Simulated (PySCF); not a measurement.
**BSiPH6O: NMR shielding calculation**

BSiPH6O, computed with GIAO mPW1PW91/pcSseg-2 NMR shielding, non-relativistic, gas phase (PySCF 2.14.0).

The geometry comes from this level: PBE0-D3(BJ)/def2-SVP. Figures and captions count atoms from 1; the log counts them from 0 in places.

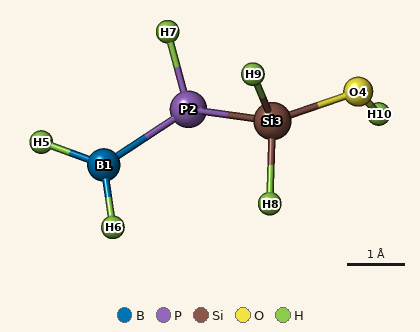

Figure 1. The input geometry (ball-and-stick view, seen at a tilt; atoms are numbered from 1 in the order of the input). Bond lengths as drawn: B–H 1.21 Å, B–P 1.85 Å, H–O 0.96 Å, H–P 1.42 Å, H–Si 1.49 Å, O–Si 1.66 Å and P–Si 2.24 Å.

Input file:
```
{"job": {"kind": "nmr", "xc": "mPW1PW91", "basis": "pcSseg-2", "pop": false}, "charge": 0, "multiplicity": 1}
B      2.007829    -0.187431    -0.676229
P      0.594611    -0.916951     0.261397
Si    -1.100741     0.547084     0.164168
O     -2.534812    -0.148152     0.640821
H      3.139023    -0.340570    -0.287511
H      1.780614     0.330663    -1.742550
H      0.972455    -1.024536     1.624476
H     -1.102727     0.978279    -1.266497
H     -0.916849     1.707419     1.074104
H     -2.786203    -0.959678     0.189020
```

The first line tells a small driver script what to run in PySCF; the rest is the geometry in Å.

Launched with:
```bash
OMP_NUM_THREADS=1 python <driver script> task.json out
```

What the program printed:
```
coarse grid: 9144 points
cycle   1  E = -734.5324011631  dE =  1.156e-01  |g| = 7.349e-01  |ddm| = 2.197e+00
cycle   2  E = -734.3551317436  dE =  1.773e-01  |g| = 1.210e+00  |ddm| = 1.105e+00
cycle   3  E = -734.6286313461  dE = -2.735e-01  |g| = 8.499e-02  |ddm| = 8.030e-01
cycle   4  E = -734.6300440044  dE = -1.413e-03  |g| = 3.914e-02  |ddm| = 1.083e-01
cycle   5  E = -734.6305107314  dE = -4.667e-04  |g| = 8.964e-03  |ddm| = 4.363e-02
cycle   6  E = -734.6305326685  dE = -2.194e-05  |g| = 3.288e-03  |ddm| = 1.129e-02
cycle   7  E = -734.6305355885  dE = -2.920e-06  |g| = 5.421e-04  |ddm| = 3.382e-03
final grid: 78504 points
cycle   8  E = -734.6363870489  dE = -4.423e-05  |g| = 3.083e-03  |ddm| = 1.953e-02
cycle   9  E = -734.6363858114  dE =  1.237e-06  |g| = 3.584e-03  |ddm| = 4.890e-03
cycle  10  E = -734.6363892426  dE = -3.431e-06  |g| = 5.769e-04  |ddm| = 3.256e-03
cycle  11  E = -734.6363893181  dE = -7.546e-08  |g| = 1.845e-04  |ddm| = 5.737e-04
cycle  12  E = -734.6363893229  dE = -4.874e-09  |g| = 8.068e-05  |ddm| = 1.502e-04
cycle  13  E = -734.6363893246  dE = -1.647e-09  |g| = 7.233e-06  |ddm| = 6.858e-05
cycle  14  E = -734.6363893246  dE = -1.569e-11  |g| = 2.471e-06  |ddm| = 9.489e-06
```

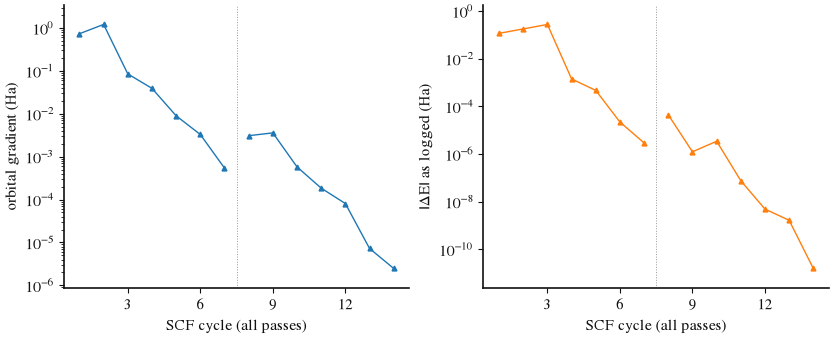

Figure 2. Convergence of the self-consistent field: orbital gradient and size of the energy change against the SCF cycle. The dotted line marks the change from a coarse to the final integration grid. The first 7 cycles use a coarse grid, the final grid takes over at cycle 8, and the field converges after 14 cycles in all.

```
converged SCF energy = -734.6363893246

GIAO shielding tensors (ppm)
atom      isotropic    diamagn.    paramagn.     s11        s22        s33       span
  0 B       17.348     195.061    -177.712    -86.380     -4.672    143.097    229.476
  1 P      404.908     971.309    -566.401    228.598    469.406    516.720    288.123
  2 Si     357.756     877.460    -519.704    301.060    343.257    428.952    127.892
  3 O      291.727     383.791     -92.064    260.032    298.844    316.305     56.273
  4 H       23.219      29.111      -5.892     15.203     26.575     27.879     12.675
  5 H       23.303      30.094      -6.791     14.681     26.817     28.410     13.729
  6 H       27.034      30.692      -3.659     23.276     25.564     32.260      8.984
  7 H       25.541      29.946      -4.405     22.006     24.599     30.018      8.012
  8 H       25.817      28.866      -3.049     22.170     25.165     30.115      7.945
  9 H       30.510      31.240      -0.731     23.047     26.165     42.318     19.271
```

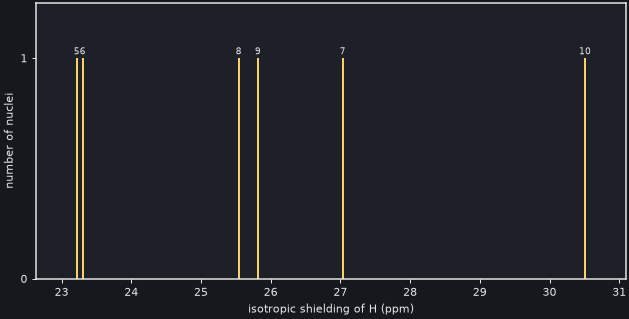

Figure 3. Isotropic shieldings of the hydrogen nuclei in this fixed geometry, labelled by atom number; shielding grows to the right, so chemical shift grows to the left. The least shielded is H5 (23.2 ppm), the most shielded H10 (30.5 ppm).

Results in brief:

```json
{"quantity": "outcome", "value": "converged"}
{"quantity": "total energy", "value": "−734.636389 hartree"}
{"quantity": "HOMO", "value": "−7.50 eV"}
{"quantity": "LUMO", "value": "−1.79 eV"}
{"quantity": "dipole moment", "value": "0.60 D"}
{"quantity": "isotropic shielding, B", "value": "17.3 ppm"}
{"quantity": "isotropic shielding, P", "value": "404.9 ppm"}
{"quantity": "isotropic shielding, Si", "value": "357.8 ppm"}
{"quantity": "isotropic shielding, O", "value": "291.7 ppm"}
{"quantity": "isotropic shielding, H", "value": "23.2 to 30.5 ppm"}
{"quantity": "hardware", "value": "1 CPU thread, shared host"}
{"quantity": "wall time", "value": "27 s"}
{"quantity": "peak memory", "value": "1.1 GiB"}
```

Hardware: one thread of Intel Xeon Platinum 8259CL. The machine was shared with other jobs.
